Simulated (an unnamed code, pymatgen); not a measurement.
**What cell gives these lines?**

Radiation: neutrons of λ = 1 Å. One phase. Its formula is BaMn3. Its calculated density is 6.70 g/cm³.

Simulated with pymatgen: kinematic powder neutron diffraction, constant wavelength, bound coherent scattering lengths of natural elements, Lorentz factor 1/(sin² θ cos θ), nuclear scattering alone; isotropic B of 0.72 Å² (Ba) and 1.24 Å² (Mn). Listed are lines of intensity 0.1 or more between 2° and 80°, the first 20.

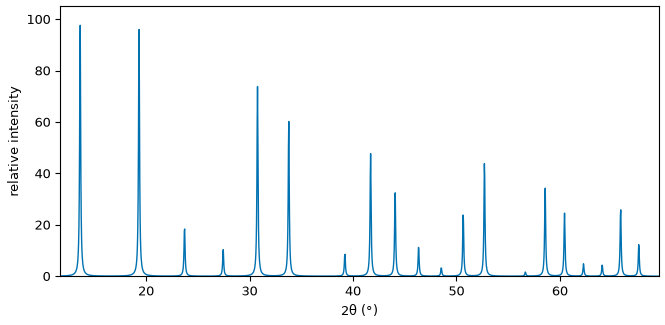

```
2θ (°)      I
13.627  100.0
19.318   98.1
23.717   19.4
27.452   10.5
30.768   74.1
33.789   60.6
39.214    8.9
41.700   47.8
44.070   33.8
46.343   11.5
48.533    3.4
50.652   24.6
52.708   45.0
56.662    1.6
58.572   35.2
60.444   24.5
62.282    4.8
64.089    4.4
65.869   26.7
67.625   12.5
```

**Task.** Index the lines, give the cell and say what the absences tell of the space group.

Take 1/d² = (2 sin θ/λ)² for each line. The values are whole multiples N of one number, 0.056303 Å⁻², so the metric is cubic with N = h² + k² + l².

```
2θ (°)  1/d² (Å⁻²)   N       hkl  a = d√N (Å)
13.627     0.05630   1       100       4.2145
19.318     0.11261   2       110       4.2144
23.717     0.16891   3       111       4.2143
27.452     0.22521   4       200       4.2144
30.768     0.28151   5       210       4.2144
33.789     0.33782   6       211       4.2144
39.214     0.45042   8       220       4.2144
41.700     0.50672   9  221, 300       4.2144
44.070     0.56302  10       310       4.2144
46.343     0.61932  11       311       4.2144
48.533     0.67562  12       222       4.2144
50.652     0.73194  13       320       4.2144
52.708     0.78825  14       321       4.2144
56.662     0.90085  16       400       4.2144
58.572     0.95715  17  410, 322       4.2144
60.444     1.01345  18  411, 330       4.2144
62.282     1.06976  19       331       4.2144
64.089     1.12605  20       420       4.2144
65.869     1.18235  21       421       4.2144
67.625     1.23867  22       332       4.2144
```

Cell: a = 4.2144 Å; volume 74.9 Å³.

In the true structure no condition holds for general hkl: the lattice is primitive. The space group sets no further condition on zones or rows. Absences alone leave P23, Pm-3, P432, P-43m and Pm-3m; intensities must choose among them.

Z = ρV/(1.6605 M) = 6.70 × 74.9/(1.6605 × 302.14) = 1.00, so Z = 1.

The structure behind the pattern is BaMn3 in Pm-3m (no. 221):

| site | atom | x | y | z |
| --- | --- | --- | --- | --- |
| 1a | Ba | 0 | 0 | 0 |
| 3c | Mn | 1/2 | 1/2 | 0 |

A made-up structure: cell and coordinates come from a PBEsol relaxation of a made-up starting structure.

Run times and hardware (BaMn3), all on 4 threads of Intel Xeon 6975P-C (Granite Rapids), shared host:

| program | run | level | atoms | k-mesh | cutoff | wall time |
| --- | --- | --- | --- | --- | --- | --- |
| pymatgen | neutron powder pattern | – | – | – | – | 1 s |
| unnamed code | cell relaxation | PBEsol, spin-polarised | 4 | 6×6×6 | 420 eV | 7.1 s |

[Logs are printed without paths, hosts, clocks, repeated set-up lines and the standing remarks that a program may print on its own settings, such as how far it seeks lower states.]

[A formula made up here can match a known compound.]
